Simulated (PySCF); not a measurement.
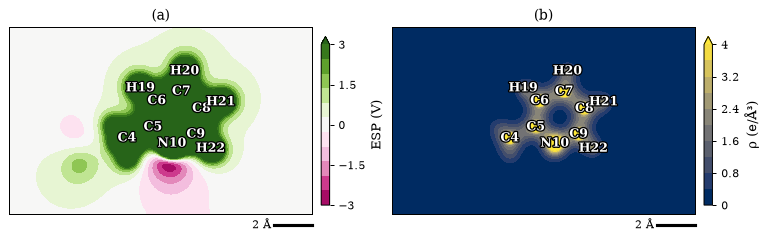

C7H12N2Si (SMILES CN[SiH2]Cc1ccccn1). (a) molecular electrostatic potential; (b) electron density on the plane of atoms C9, C8 and H21.

Geometry: GFN2-xTB.

All numbers below come from PBE0/pcSseg-1, SCF density, gas phase, non-relativistic (PySCF 2.14.0).

Input file:

```
{"job": {"kind": "nmr", "xc": "PBE0", "basis": "pcSseg-1"}, "charge": 0, "multiplicity": 1}
C      4.137379     0.294591     0.233184
N      2.886701    -0.403694     0.403527
Si     1.366274     0.356938     0.162341
C      0.077465    -1.013841     0.467955
C     -1.259668    -0.482112     0.120496
C     -1.745907    -0.539667    -1.186651
C     -2.982272     0.006418    -1.468935
C     -3.702475     0.600685    -0.442008
C     -3.134867     0.613153     0.820362
N     -1.952899     0.091785     1.098181
H      4.033568     0.994718    -0.591703
H      4.935539    -0.411386    -0.003225
H      4.427712     0.860631     1.124619
H      2.959838    -1.125671     1.105064
H      1.355764     0.793656    -1.239668
H      1.054684     1.509721     1.020840
H      0.084683    -1.301377     1.516943
H      0.310482    -1.886779    -0.138457
H     -1.154980    -1.009408    -1.958751
H     -3.383764    -0.028233    -2.472073
H     -4.673071     1.037398    -0.618548
H     -3.650599     1.061859     1.660296
```

Run with:

```sh
OMP_NUM_THREADS=1 python probes_run.py task.json out
```

Describe what can be read from this map.

Answer. The plane passes through C, N and H nuclei. C–N (1.32 Å): the density is about 2.5 e/Å³ at the midpoint. C–C (1.38 Å): ρ is about 2.1 e/Å³ halfway. C–C (1.48 Å): ρ at the midpoint is about 1.8 e/Å³. Outside the dense part of the molecule the potential is most negative (−2.8 V) near N10.

Run time: the PBE0/pcSseg-1 NMR shielding run behind this (22 atoms in its input) needed 2.1 min on one thread of Arm Neoverse N1, with a peak memory of 1.1 GiB. The host was shared, so the time is rough.
